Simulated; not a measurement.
# Tc of TiB2 in the AlB2 type from its phonons, part 2 of 2

What Tc do the phonons of TiB2 in the AlB2 type give, and how does it depend on μ*? The cell shown first is a relaxed one, from steps not shown here.

DFT PBEsol, scalar-relativistic, plane waves, PAW; PAW set soft_1.

So far, log mean phonon energy ħω_log (meV): step 2 (resistivity: q 3×3×2, k 9×9×8, scattering 12×12×12) 51.7.

**3. Coupling and resistivity: scattering mesh 24×24×16**

The next rung changes the scattering mesh, which samples the Fermi surface.

Input file input.yaml:

```yaml
crystal:
  lattice:
    - [3.0167459521, 2.6671e-06, 0.0]
    - [-1.5083752859, 2.6125772977, 0.0]
    - [0.0, 0.0, 3.1863788401]
  atoms:
    - { symbol: Ti, position: [0.0, 0.0, 0.0] }
    - { symbol: B, position: [0.3333333333, 0.6666666667, 0.5] }
    - { symbol: B, position: [0.6666666667, 0.3333333333, 0.5] }
kpoints:
  mp_grid: { grid: [9, 9, 8] }
hamiltonian:
  xc: pbesol
  pseudopotentials: { kind: paw, paw: { folder: soft_1 }, xc_functional: pbe }
scf:
  occupations: { method: methfessel_paxton, width: 0.2 }
output:
  eigenvalues: true
phonons:
  method: dfpt
  qmesh: [3, 3, 2]
  temperatures: { t_max: 1000, t_step: 50 }
  qpath:
    path:
      - [[0.0, 0.0, 0.0], [0.5, 0.0, 0.0], [0.33333333, 0.33333333, 0.0], [0.0, 0.0, 0.0], [0.0, 0.0, 0.5], [0.5, 0.0, 0.5], [0.33333333, 0.33333333, 0.5], [0.0, 0.0, 0.5]]
      - [[0.5, 0.0, 0.5], [0.5, 0.0, 0.0]]
      - [[0.33333333, 0.33333333, 0.5], [0.33333333, 0.33333333, 0.0]]
    npoints: 10
  electrical_resistivity:
    mesh: [24, 24, 16]
    temperatures: [20.0, 50.0, 77.0, 100.0, 150.0, 200.0, 300.0, 400.0, 600.0, 800.0]
  superconductivity: { mesh: [24, 24, 16] }
```

Run with:

```console
$ dft run input.yaml --threads 4 --pin off --max-ram 12288MiB --backend cpu --events-out ev --progress --plain --runs-dir out
```

Numbers of over 12 decimals in the logs are rounded to 6 here.

Log:

```text
[...]
Crystal: 3 atoms, lattice volume = 25.113 Å³
Basis set: ecut = 420 eV, 503 PW (Γ), exchange–correlation on 48×48×48 points (8 copies of the dense FFT grid, shifted against one another)
Bands: 13, of which v1, the nominal top of the filled ones, is band 9 counted from 1 (8 counted from 0)
Symmetry: 24 space group operations
k-points: 60 of 648
[...]
SCF iter   1: F=—  HF=-2783.785078 eV  |F-HF|=—  |Δ(HF+E_count)|=         —  Δρ=1.07e-1  dr2=4.55e0  ethr=3.10e-3  ⟨swp⟩=4.4  Hψ=3692  notcnv=0
[...]
SCF iter  10: F=-2782.625451 eV  HF=-2782.625451 eV  |F-HF|=1.36e-12  |Δ(HF+E_count)|=  5.00e-12  S|Δr|=    0.00e0  Δρ=8.90e-9  dr2=3.26e-14  ethr=1.00e-12  ⟨swp⟩=4.7  Hψ=2723  notcnv=0
SCF 1 converged in 10 iterations: F = -2782.625451 eV  dr2 = 3.26e-14
[...]
SCF iter   2: F=-2782.625451 eV  HF=-2782.625451 eV  |F-HF|=9.09e-13  |Δ(HF+E_count)|=  1.47e-10  S|Δr|=    0.00e0  Δρ=3.44e-8  dr2=1.77e-13  ethr=1.00e-12  ⟨swp⟩=3.1  Hψ=2010  notcnv=0
SCF 2 converged in 2 iterations: F = -2782.625451 eV  dr2 = 1.77e-13
[...]
NSCF: frozen V_eff on 60 k-points
[...]
SCF iter   1: F=—  HF=-2783.785078 eV  |F-HF|=—  |Δ(HF+E_count)|=         —  Δρ=1.07e-1  dr2=4.55e0  ethr=3.10e-3  ⟨swp⟩=4.4  Hψ=3692  notcnv=0
[...]
SCF iter  10: F=-2782.625451 eV  HF=-2782.625451 eV  |F-HF|=1.36e-12  |Δ(HF+E_count)|=  5.00e-12  S|Δr|=    0.00e0  Δρ=8.66e-9  dr2=3.21e-14  ethr=1.00e-12  ⟨swp⟩=2.2  Hψ=1576  notcnv=0
SCF 3 converged in 10 iterations: F = -2782.625451 eV  dr2 = 3.21e-14
[...]
SCF converged after 10 iterations
[...]
Free energy (F): -2782.625451 eV
[...]
Internal energy: -2782.624630 eV  (E = F + TS)
E sigma→0 (E₀):  -2782.625246 eV
Entropy (-TS):   -0.000821 eV (-0.274 meV/atom)
Fermi energy:    15.311715 eV
[...]
--- Band table (eV; the first three rows and the last of 60) ---
  k-point 0: bands = [... 5 lower, 12.6492, 12.6492, 13.1442, 13.1754, 17.3294, 17.3294, 19.1980, 19.1980]
  k-point 1: bands = [... 5 lower, 11.5155, 12.8203, 12.8203, 14.5966, 16.8089, 16.8089, 18.8231, 18.8231]
  k-point 2: bands = [... 5 lower, 9.8129, 13.3223, 13.3223, 15.8199, 15.9491, 15.9491, 17.8622, 17.8622]
  k-point 59: bands = [... 5 lower, 6.7276, 9.6166, 12.1357, 12.1357, 18.0038, 19.8239, 19.8239, 20.0188]
[...]
ASR residual: 7.013e-6 → 0.000e0 eV/Å²; symmetrization residual: 7.229e-8 eV/Å²
  ASR residual per site (eV/Å²): 7.01e-6 7.09e-7 7.09e-7
  Γ frequencies (cm⁻¹): 0.00 0.00 0.00 527.27 527.32 527.32 534.55 894.56 894.56
--- Phonons (arbitrary-q DFPT): 6 irreducible q on the 3×3×2 mesh ---
[...]
interpolated dispersion: 93 rows × 9 modes
[...]
--- Electrical resistivity: potentials and phonons of a 3×3×2 supercell ---
[...]
at the Fermi level of each mesh (of a tensor a third of its trace):
[...]
24×24×16                     0.1920              3.5004    0.1009    0.1080          51.727
        12×12×8                     0.1841              3.5099    0.0936    0.1016          52.181
          6×6×4                     0.1660              4.1912    0.0986    0.1042          54.655
  resistivity on the deck's mesh, µΩ·cm:
[...]
20.00     2.5201e-4              no     2.3055e-4     2.3055e-4     2.9492e-4       9.5501e-4         3.0309e-4
     50.00     1.0573e-2              no     9.1496e-3     9.1496e-3     1.3421e-2       3.2784e-2         1.1480e-2
     77.00     1.0342e-1              no     8.8574e-2     8.8574e-2     1.3310e-1       2.0220e-1         1.0540e-1
    100.00     3.3825e-1              no     2.8865e-1     2.8865e-1     4.3744e-1       5.3067e-1         3.4003e-1
    150.00      1.3826e0              no      1.1686e0      1.1686e0      1.8107e0        1.7476e0          1.3782e0
    200.00      2.9288e0              no      2.4532e0      2.4532e0      3.8800e0        3.4008e0          2.9176e0
    300.00      6.6753e0              no      5.5368e0      5.5368e0      8.9523e0        7.2531e0          6.6571e0
    400.00      1.0600e1              no      8.7692e0      8.7692e0      1.4261e1        1.1266e1          1.0570e1
    600.00      1.7977e1              no      1.4896e1      1.4896e1      2.4140e1        1.9056e1          1.7891e1
    800.00      2.4681e1              no      2.0532e1      2.0532e1      3.2977e1        2.6497e1          2.4500e1
[...]
vibrations of 18 cells: unjudged by the run; compare a larger repeat
[...]
--- Superconductivity: potentials and phonons of a 3×3×2 supercell ---
           mesh         λ    ħω_log (meV)  μ* declared at (meV)
       24×24×16    0.1009          51.727               65.972
        12×12×8    0.0936          52.181               64.460
          6×6×4    0.0986          54.655               63.917
  λ by the species' shares of the modes' patterns: Ti 0.0501, B 0.0509
[...]
0.08      0.000         0.000    none_found    none_found    none_found    none_found     none_found
      0.10          -             -    none_found    none_found    none_found    none_found     none_found
      0.12          -             -    none_found    none_found    none_found    none_found     none_found
      0.13          -             -    none_found    none_found    none_found    none_found     none_found
      0.14          -             -    none_found    none_found    none_found    none_found     none_found
      0.16          -             -    none_found    none_found    none_found    none_found     none_found
      0.20          -             -    none_found    none_found    none_found    none_found     none_found
  none_found: no transition down to 0.1 K
[...]
vibrations of 18 cells: unjudged by the run; compare a larger repeat
[...]
```

Elapsed: 2.1 min, on 4 threads of Intel Xeon at 2.60GHz (Ice Lake), shared host; peak memory 1.5 GiB; 7.5 min of CPU time.

This step gave:

```yaml
resistivity_at_300_k: 6.675 μΩ cm, mean of the axes
coupling_constant_lambda: 0.1009
density_of_states_at_the_fermi_level: 0.192 states/eV a spin and cell
log_mean_phonon_energy_omega_log: 51.73 meV
transport_coupling_constant_lambda_tr: 0.1067, 0.1067, 0.1106 (xx, yy, zz)
drude_plasma_energy: 3.723, 3.723, 3.005 eV (xx, yy, zz)
resistivity_times_mean_free_path: 22.23, 22.23, 32.61 × 10⁻¹⁶ Ω m² (xx, yy, zz)
second_moment_phonon_energy_omega: 65.97 meV
```

An empty cell: under 1 mK by a formula, or no transition down to the floor of the Eliashberg search. Transition temperatures:

```
  μ*  McMillan Tc (K)  Allen–Dynes Tc (K)
0.08                -                   -
 0.1                -                   -
0.12                -                   -
0.13                -                   -
0.14                -                   -
0.16                -                   -
 0.2                -                   -
```

The run repeats step 2 in energy and in the log mean phonon energy ħω_log.

**4. Coupling and resistivity: q 3×3×3, k 12×12×9, scattering 18×18×12**

The next rung changes the q mesh, which sets the reach of the force constants and couplings; the k mesh of the density and its response; the scattering mesh, which samples the Fermi surface; the phonon self-energy between the q points, now taken in.

Changes to input.yaml since step 3:

```diff
@@ -10,3 +10,3 @@
 kpoints:
-  mp_grid: { grid: [9, 9, 8] }
+  mp_grid: { grid: [12, 12, 9] }
 hamiltonian:
@@ -20,3 +20,3 @@
   method: dfpt
-  qmesh: [3, 3, 2]
+  qmesh: [3, 3, 3]
   temperatures: { t_max: 1000, t_step: 50 }
@@ -29,4 +29,4 @@
   electrical_resistivity:
-    mesh: [24, 24, 16]
+    mesh: [18, 18, 12]
     temperatures: [20.0, 50.0, 77.0, 100.0, 150.0, 200.0, 300.0, 400.0, 600.0, 800.0]
-  superconductivity: { mesh: [24, 24, 16] }
+  superconductivity: { mesh: [18, 18, 12] }
```

Log:

```text
[...]
Crystal: 3 atoms, lattice volume = 25.113 Å³
Basis set: ecut = 420 eV, 503 PW (Γ), exchange–correlation on 48×48×48 points (8 copies of the dense FFT grid, shifted against one another)
Bands: 13, of which v1, the nominal top of the filled ones, is band 9 counted from 1 (8 counted from 0)
Symmetry: 24 space group operations
k-points: 95 of 1296
[...]
SCF iter   1: F=—  HF=-2783.794143 eV  |F-HF|=—  |Δ(HF+E_count)|=         —  Δρ=1.08e-1  dr2=4.57e0  ethr=3.10e-3  ⟨swp⟩=4.3  Hψ=5858  notcnv=0
[...]
SCF iter   9: F=-2782.629418 eV  HF=-2782.629418 eV  |F-HF|=3.18e-12  |Δ(HF+E_count)|=  7.37e-11  S|Δr|=    0.00e0  Δρ=9.73e-8  dr2=3.08e-12  ethr=1.00e-12  ⟨swp⟩=3.8  Hψ=5229  notcnv=0
SCF 1 converged in 9 iterations: F = -2782.629418 eV  dr2 = 3.08e-12
[...]
SCF iter   2: F=-2782.629418 eV  HF=-2782.629418 eV  |F-HF|=9.09e-13  |Δ(HF+E_count)|=   2.49e-8  S|Δr|=    0.00e0  Δρ=6.60e-8  dr2=1.23e-12  ethr=1.00e-12  ⟨swp⟩=3.1  Hψ=3238  notcnv=0
SCF 2 converged in 2 iterations: F = -2782.629418 eV  dr2 = 1.23e-12
[...]
SCF iter   1: F=—  HF=-2783.794143 eV  |F-HF|=—  |Δ(HF+E_count)|=         —  Δρ=1.08e-1  dr2=4.57e0  ethr=3.10e-3  ⟨swp⟩=4.3  Hψ=5858  notcnv=0
[...]
SCF iter   9: F=-2782.629418 eV  HF=-2782.629418 eV  |F-HF|=2.73e-12  |Δ(HF+E_count)|=  7.37e-11  S|Δr|=    0.00e0  Δρ=9.79e-8  dr2=3.11e-12  ethr=1.00e-12  ⟨swp⟩=1.4  Hψ=3392  notcnv=0
SCF 3 converged in 9 iterations: F = -2782.629418 eV  dr2 = 3.11e-12
[...]
SCF converged after 9 iterations
[...]
Free energy (F): -2782.629418 eV
[...]
Internal energy: -2782.630474 eV  (E = F + TS)
E sigma→0 (E₀):  -2782.629682 eV
Entropy (-TS):   0.001056 eV (0.352 meV/atom)
Fermi energy:    15.390340 eV
[...]
--- Band table (eV; the first three rows and the last of 95) ---
  k-point 0: bands = [... 5 lower, 12.6483, 12.6483, 13.1448, 13.1750, 17.3277, 17.3277, 19.1952, 19.1952]
  k-point 1: bands = [... 5 lower, 11.7054, 12.7836, 12.7836, 14.4480, 16.8998, 16.8998, 18.8965, 18.8965]
  k-point 2: bands = [... 5 lower, 10.1841, 13.1828, 13.1828, 15.5657, 16.1287, 16.1287, 18.1071, 18.1071]
  k-point 94: bands = [... 5 lower, 6.7371, 9.5556, 12.1606, 12.1606, 17.9876, 19.5804, 19.5804, 20.2391]
[...]
ASR residual: 5.297e-5 → 0.000e0 eV/Å²; symmetrization residual: 9.121e-8 eV/Å²
  ASR residual per site (eV/Å²): 5.30e-5 1.37e-5 1.37e-5
  Γ frequencies (cm⁻¹): 0.00 0.00 0.00 527.17 527.17 530.58 558.66 903.58 903.58
--- Phonons (arbitrary-q DFPT): 6 irreducible q on the 3×3×3 mesh ---
[...]
interpolated dispersion: 93 rows × 9 modes
[...]
--- Electrical resistivity: potentials and phonons of a 3×3×3 supercell ---
[...]
at the Fermi level of each mesh (of a tensor a third of its trace):
[...]
18×18×12                     0.1759              3.3626    0.0884    0.0962          52.161
          9×9×6                     0.1698              3.8069    0.0906    0.0950          53.406
  resistivity on the deck's mesh, µΩ·cm:
[...]
20.00     1.3367e-4              no     1.2210e-4     1.2210e-4     1.5682e-4       5.4749e-4         1.6014e-4
     50.00     9.6689e-3              no     8.3671e-3     8.3671e-3     1.2272e-2       2.6704e-2         1.0170e-2
     77.00     1.0149e-1              no     8.8947e-2     8.8947e-2     1.2658e-1       1.8847e-1         1.0286e-1
    100.00     3.3231e-1              no     2.9477e-1     2.9477e-1     4.0738e-1       5.0843e-1         3.3350e-1
    150.00      1.3485e0              no      1.2016e0      1.2016e0      1.6421e0        1.6903e0          1.3428e0
    200.00      2.8367e0              no      2.5183e0      2.5183e0      3.4736e0        3.2796e0          2.8223e0
    300.00      6.3994e0              no      5.6477e0      5.6477e0      7.9029e0        6.9358e0          6.3722e0
    400.00      1.0110e1              no      8.9033e0      8.9033e0      1.2522e1        1.0713e1          1.0066e1
    600.00      1.7123e1              no      1.5061e1      1.5061e1      2.1246e1        1.8051e1          1.7022e1
    800.00      2.3574e1              no      2.0724e1      2.0724e1      2.9272e1        2.5123e1          2.3390e1
[...]
vibrations of 27 cells: unjudged by the run; compare a larger repeat
[...]
at the force constants' own smearing the fine mesh and the k-points of their solves give squared frequencies that differ by 1.2 % of the larger at the most, at (0.3333, 0.3333, 0.3333)
--- Superconductivity: potentials and phonons of a 3×3×3 supercell ---
           mesh         λ    ħω_log (meV)  μ* declared at (meV)
       18×18×12    0.0884          52.161               65.710
          9×9×6    0.0906          53.406               63.778
  λ by the species' shares of the modes' patterns: Ti 0.0446, B 0.0439
[...]
0.08      0.000         0.000    none_found    none_found    none_found    none_found     none_found
      0.10          -             -    none_found    none_found    none_found    none_found     none_found
      0.12          -             -    none_found    none_found    none_found    none_found     none_found
      0.13          -             -    none_found    none_found    none_found    none_found     none_found
      0.14          -             -    none_found    none_found    none_found    none_found     none_found
      0.16          -             -    none_found    none_found    none_found    none_found     none_found
      0.20          -             -    none_found    none_found    none_found    none_found     none_found
  none_found: no transition down to 0.1 K
[...]
vibrations of 27 cells: unjudged by the run; compare a larger repeat
[...]
```

The job ended after 4.2 min (4 threads; peak memory 2.8 GiB; 16 min of CPU time).

This step gave:

```yaml
zero_point_energy: 0.3119 eV/cell
highest_frequency_solved_or_plainly_interpolated: 922.0 cm⁻¹
debye_temperature_second_moment: 1116 K
resistivity_at_300_k: 6.399 μΩ cm, mean of the axes
coupling_constant_lambda: 0.08841
density_of_states_at_the_fermi_level: 0.1759 states/eV a spin and cell
log_mean_phonon_energy_omega_log: 52.16 meV
transport_coupling_constant_lambda_tr: 0.09606, 0.09606, 0.09663 (xx, yy, zz)
drude_plasma_energy: 3.522, 3.522, 3.019 eV (xx, yy, zz)
resistivity_times_mean_free_path: 25.28, 25.28, 31.12 × 10⁻¹⁶ Ω m² (xx, yy, zz)
second_moment_phonon_energy_omega: 65.71 meV
```

An empty cell: under 1 mK by a formula, or no transition down to the floor of the Eliashberg search. Transition temperatures:

```
  μ*  McMillan Tc (K)  Allen–Dynes Tc (K)
0.08                -                   -
 0.1                -                   -
0.12                -                   -
0.13                -                   -
0.14                -                   -
0.16                -                   -
 0.2                -                   -
```

The Eliashberg function α²F has structure finer than the step of the table below, so its rows give means over 10 meV, whole bins alone (the curve runs from 0.449 to 114 meV). Peaks (meV: height): α²F 41.7: 0.118, 69.6: 0.104, 112.7: 0.262; α²F tr 39.9: 0.139, 42.6: 0.168, 69.6: 0.133, 111.8: 0.228.

Eliashberg function α²F against phonon energy; means over each step:

```
phonon energy (meV)      α²F   α²F tr
                 10   8.7e-4   4.0e-4
                 20  0.00418  0.00200
                 30   0.0127   0.0105
                 40   0.0658   0.0876
                 50   7.0e-4  0.00122
                 60  0.00997  0.00820
                 70   0.0696   0.0789
                 80  0.00957   0.0118
                 90  0.00657  0.00976
                100  0.00566  0.00944
```

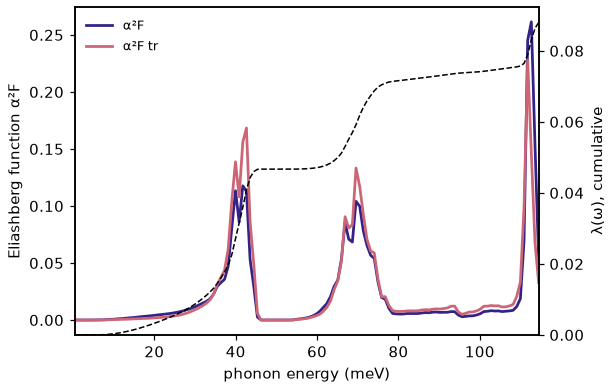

Eliashberg function α²F, plotted against phonon energy. The dashed line is the running λ.

The Eliashberg function α²F has structure finer than the step of the table below, so its rows give means over 5 meV, whole bins alone (the curve runs from 0.449 to 114 meV). Peaks (meV: height): α²F 41.7: 0.118, 69.6: 0.104, 112.7: 0.262; Ti 39.9: 0.110, 41.7: 0.114; B 69.6: 0.0968, 112.7: 0.261.

Eliashberg function α²F against phonon energy; means over each step:

```
phonon energy (meV)      α²F       Ti        B
                  5   5.0e-5   3.2e-5   7.7e-6
                 10   7.7e-4   5.4e-4   2.2e-4
                 15  0.00228  0.00163   6.4e-4
                 20  0.00414  0.00305  0.00110
                 25  0.00653  0.00500  0.00151
                 30   0.0118  0.00965  0.00214
                 35   0.0261   0.0233  0.00277
                 40   0.0880   0.0853  0.00271
                 45   0.0287   0.0284   3.7e-4
                 50        0        0        0
                 55   7.1e-4   4.2e-5   6.5e-4
                 60  0.00683  0.00101  0.00582
                 65   0.0432  0.00649   0.0366
                 70   0.0824  0.00472   0.0776
                 75   0.0363   3.2e-4   0.0360
                 80  0.00617   1.1e-4  0.00605
                 85  0.00599   1.0e-4  0.00591
                 90  0.00683   4.5e-5  0.00676
                 95  0.00484        0  0.00483
                100  0.00568        0  0.00563
                105  0.00785        0  0.00783
                110   0.0790   1.6e-4   0.0789
```

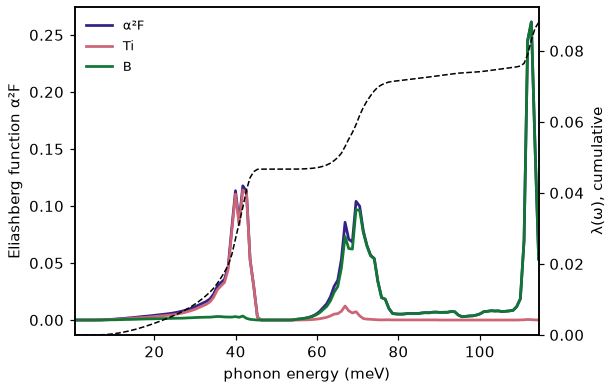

Eliashberg function α²F against phonon energy. The dashed line is the running λ.

**5. Outcome**

- meshes: q 3×3×3, k 12×12×9, scattering 18×18×12
- coupling constant λ: 0.0884
- log mean phonon energy ħω_log: 52.2 meV

**Reading.** In the last run (PBEsol, q 3×3×3, k 12×12×9, scattering 18×18×12), with λ = 0.088 and ħω_log = 52.2 meV, Tc at μ* = 0.13 is under 1 mK by the formulas. In that run Allen and Dynes's formula gives no transition above 0.05 K at μ* = 0.10 or more. By the run's own test λ is not converged in the fine mesh: it moves by 2 % between the two finest, and by up to 7 % in the other runs. The run's transport test calls it not converged in the mesh; ρ(300 K) moves by 24 % in the component that moves most. Over the runs, λ takes the values 0.0935, 0.101 and 0.0884, in the order shown. The structure is a hand-built model. The compound is a prototype filled by a generator; whether it can be made, and whether it orders so, was not tested. μ* is a typed number, phonons are harmonic, and spin fluctuations are left out; with λ this near or under μ*(1 + 0.62 λ), the formulas give Tc only to its order of magnitude, or none.

[Logs are printed without paths, hosts, clocks, repeated set-up lines and the standing remarks that a program may print on its own settings, such as how far it seeks lower states.]

[Hosts, paths, dates, database ids (printed as entryN), source tags and the programs' standing remarks are cut or masked in the printed files.]
